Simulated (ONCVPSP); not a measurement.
```json
{
  "Element": "neodymium",
  "Generator": "ONCVPSP 4.0.1",
  "Type": "optimised norm-conserving Vanderbilt (ONCV)",
  "Functional": "PBE",
  "Relativity": "scalar-relativistic",
  "Frozen core": "[Kr]",
  "Valence charge": "24",
  "Reference configuration": "4d10 4f3 5s2 5p6 5d1 6s2",
  "Partial waves": "5s+6s: rc 2.05 bohr, ncon 3, nbas 6, qcut 5.5 1/bohr, 2 projectors; 5p: rc 1.75 bohr, ncon 3, nbas 7, qcut 4.1 1/bohr, 2 projectors, debl 1.15 Ha; 4d+5d: rc 1.15 bohr, ncon 4, nbas 8, qcut 13.2 1/bohr, 2 projectors; 4f: rc 1.15 bohr, ncon 4, nbas 8, qcut 17.9 1/bohr, local",
  "Local potential": "the f channel",
  "Core correction": "Teter function fitted to the true core (icmod 2), fcfact 0.6"
}
```

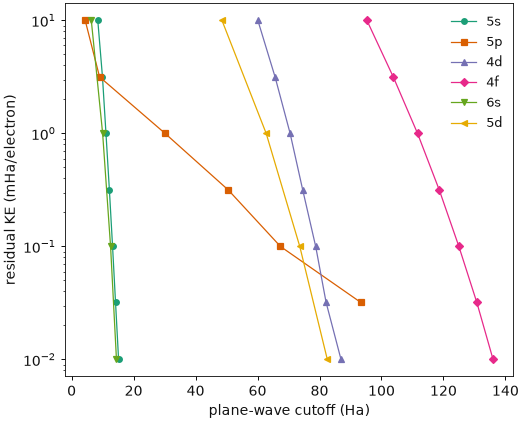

Residual kinetic energy of the pseudo-waves (the first of each channel, and further valence shells) beyond the plane-wave cutoff, as the generator prints it.

Question: Which cutoffs does the potential need for its occupied states?

Answer: 112 Ha for 1 mHa and 125 Ha for 0.1 mHa per electron. The first is set by 4f.

Question: Which wave is the hardest at 1 mHa per electron, and which settings govern it?

Answer: 4f, with rc = 1.15 bohr and qcut = 17.9 1/bohr. The optimisation minimises, but can't always remove, the kinetic energy above qcut²/2 = 160.2 Ha, and a larger rc would as a rule soften the wave at some cost in transferability.

Question: At which cutoff does each wave reach 1 mHa per electron?

Answer: 4f: 112 Ha; 4d: 71 Ha; 5d: 63 Ha; 5p: 30 Ha; 5s: 11 Ha; 6s: 10 Ha.

The potential isn't sound: its ghost test gives GHOST(-) flagged for s at -668.7 eV, p at -276.9 eV; GHOST(+) flagged for s at 67.5 eV.

Run time: the ONCVPSP run behind this took 5.6 s (wall time) on one thread (processor not recorded).
